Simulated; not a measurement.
## Atomic calculation for Mg³⁺

System: the Mg³⁺ ion in the configuration [He] 2s1.75 2p5 3p0.25 (2s: 1 up, 0.75 down, 2p: 3 up, 2 down, 3p: 0.25 up, 0 down).
Method: scalar-relativistic Kohn-Sham, LDA (Slater exchange, Perdew-Wang correlation), spin-polarised, spherical densities, finite nucleus (the in-house radial solver).

## Input
```
Z 12
configuration [He] 2s1.75 2p5 3p0.25
relativity scalar-relativistic
functional lda,pw
spin polarised
nucleus finite rms 3.057 fm
c 137.035999084
```

Energies in input and log are in hartree, lengths in bohr (the nuclear radius in fm).

## Output
```
1s      1   1.0000         -48.42465520
2s      1   1.0000          -4.93124385
2p      1   3.0000          -3.75763118
3p      1   0.2500          -0.98577965
1s      2   1.0000         -48.35249767
2s      2   0.7500          -4.80859786
2p      2   2.0000          -3.62764787
3p      2   0.0000          -0.94384001
Etot -194.69670614467628
Ekin 194.77665510273195
Encl -450.601151671252
Eh 75.09691023600783
Exc -13.969119812164053
err 4.6346979466037823e-11
it 15
```

## Orbitals

| orbital | occupation | energy (eV) | ⟨r⟩ (bohr) | outer maximum (bohr) |
| --- | --- | --- | --- | --- |
| 1s up | 1 | −1317.7 | 0.1311 | 0.0854 |
| 1s down | 1 | −1315.7 | 0.1310 | 0.0854 |
| 2s up | 1 | −134.186 | 0.6675 | 0.536 |
| 2s down | 0.75 | −130.849 | 0.6723 | 0.538 |
| 2p up | 3 | −102.250 | 0.6313 | 0.459 |
| 2p down | 2 | −98.713 | 0.6387 | 0.462 |
| 3p up | 0.25 | −26.824 | 2.306 | 2.04 |
| 3p down | 0 | −25.683 | 2.346 | 2.06 |

## Slater integrals of the outer shells (hartree)

```csv
integral,value
"F0(3p,3p)",0.3902
"F2(3p,3p)",0.2002
"F0(3p,2p)",0.5268
"F2(3p,2p)",0.1002
"G0(3p,2p)",0.0433
"G2(3p,2p)",0.0429
"F0(3p,2s)",0.5211
"G1(3p,2s)",0.0341
"F0(3p,1s)",0.5864
"G1(3p,1s)",0.0313
"F0(2p,2p)",1.4562
"F2(2p,2p)",0.6689
"F0(2p,2s)",1.3970
"G1(2p,2s)",0.8356
"F0(2p,1s)",2.0520
"G1(2p,1s)",0.2747
"F0(2s,2s)",1.3587
"F0(2s,1s)",1.9219
"G0(2s,1s)",0.1546
"F0(1s,1s)",7.1830
```

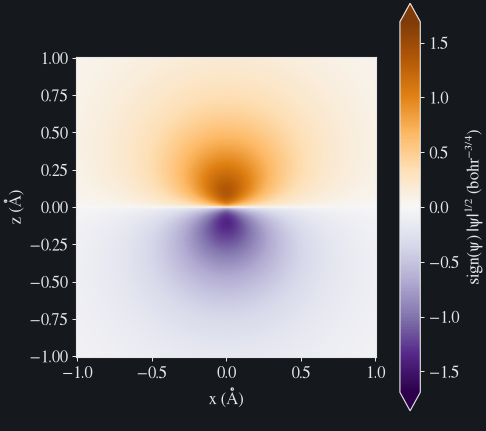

Fig. 1: One occupied orbital of down spin is shown. In the xz plane through the nucleus, the colour gives the signed square root of ψ. (1 bohr = 0.529 Å.) The radial function comes from the spherical calculation and is multiplied by a real spherical harmonic; the overall sign is chosen so that the largest lobe of P(r) is positive; at the scalar-relativistic level it is the large component. It is 2p(z) of down spin. It has the nodal plane xy and no radial node. The maximum of P² lies at 0.462 bohr, ⟨r⟩ = 0.639 bohr, 90 % of the charge lies within 1.07 bohr, and the eigenvalue is −98.7 eV, with 2 electrons in the shell for this spin.

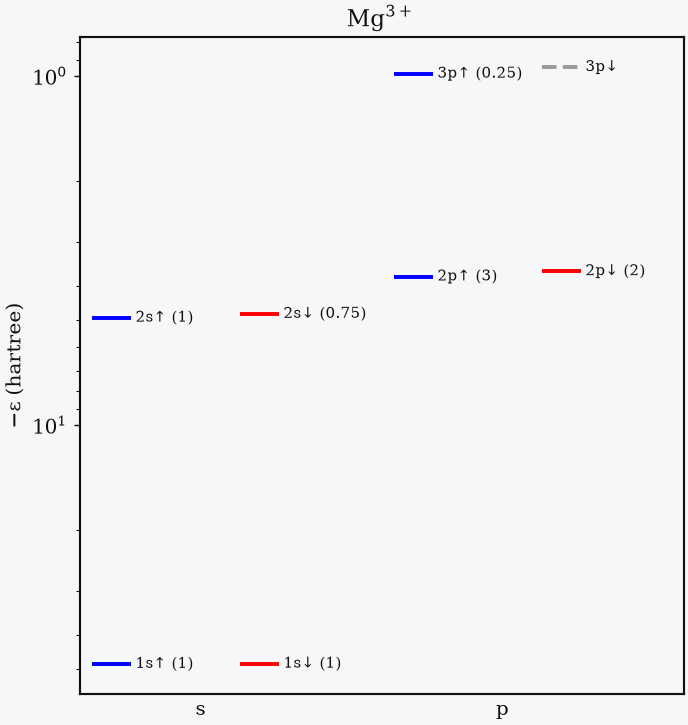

Fig. 2: The occupied levels and a few empty ones, on a logarithmic scale of binding energy, are drawn by angular momentum (occupations in brackets, up spins at the left of each column and down spins at the right, empty levels dashed). The highest occupied level is 3p up at −0.986 hartree. The highest 3 occupied levels, from the top down, are 3p up (−0.986 hartree), 2p down (−3.63 hartree), 2p up (−3.76 hartree). The lowest empty level drawn is 3p down at −0.944 hartree. The largest exchange splitting (down less up) among the shells drawn in both spins is that of 2p, 0.130 hartree.

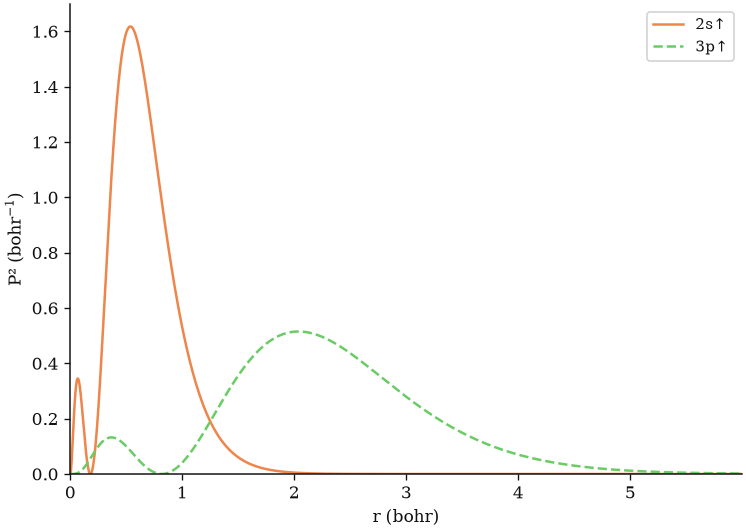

Fig. 3: The radial probability densities P² of 3p up and 2s up. 2s up: outer maximum at 0.536 bohr, ⟨r⟩ = 0.668 bohr, 1 node, eigenvalue −134.2 eV; 3p up: outer maximum at 2.04 bohr, ⟨r⟩ = 2.31 bohr, 1 node, eigenvalue −26.8 eV.

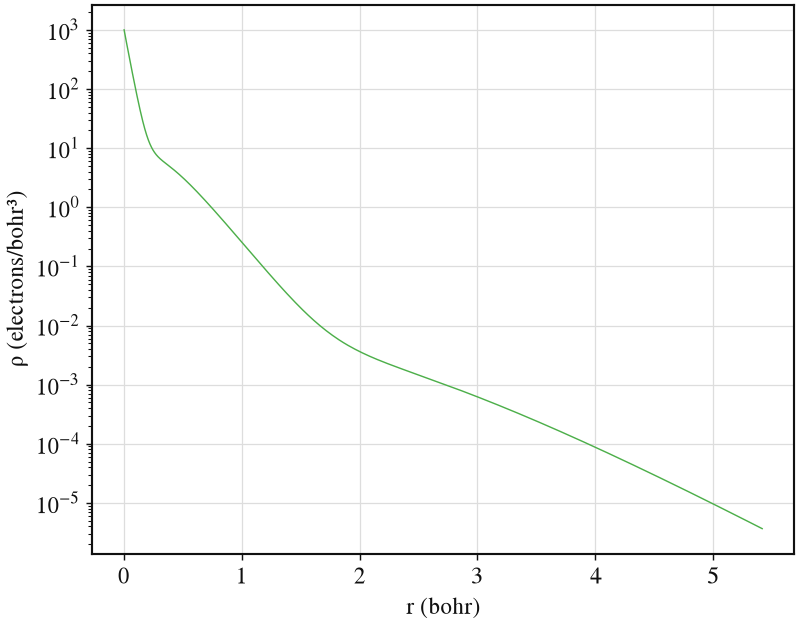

Fig. 4: The electron density ρ(r) on a logarithmic scale. The density falls from 1000 electrons/bohr³ at the inner end (r = 0.0042 bohr) to 0.001 at r = 2.73 bohr, a common measure of the size of an atom or ion. The highest occupied orbital, 3p up (⟨r⟩ = 2.31 bohr, −26.8 eV), is also the most diffuse and sets the fall-off far out: over the last part drawn ln ρ falls by 2.3 per bohr, against 2√(−2ε) = 2.8 for the pure exponential. The steps in the slope mark the shells; the radial density has its minima at 0.24 bohr.

## Summary

```tsv
quantity	value
outcome	converged
total energy	−194.696706 hartree
kinetic energy	194.776655 hartree
electron–nucleus energy	−450.601152 hartree
Hartree energy	75.096910 hartree
exchange–correlation energy	−13.969120 hartree
radius at density 0.001 e/bohr³	2.73 bohr
SCF iterations	15
hardware	1 CPU thread, shared host
```

Run time: the run behind this needed 0.09 s of wall time on one thread (processor not recorded).
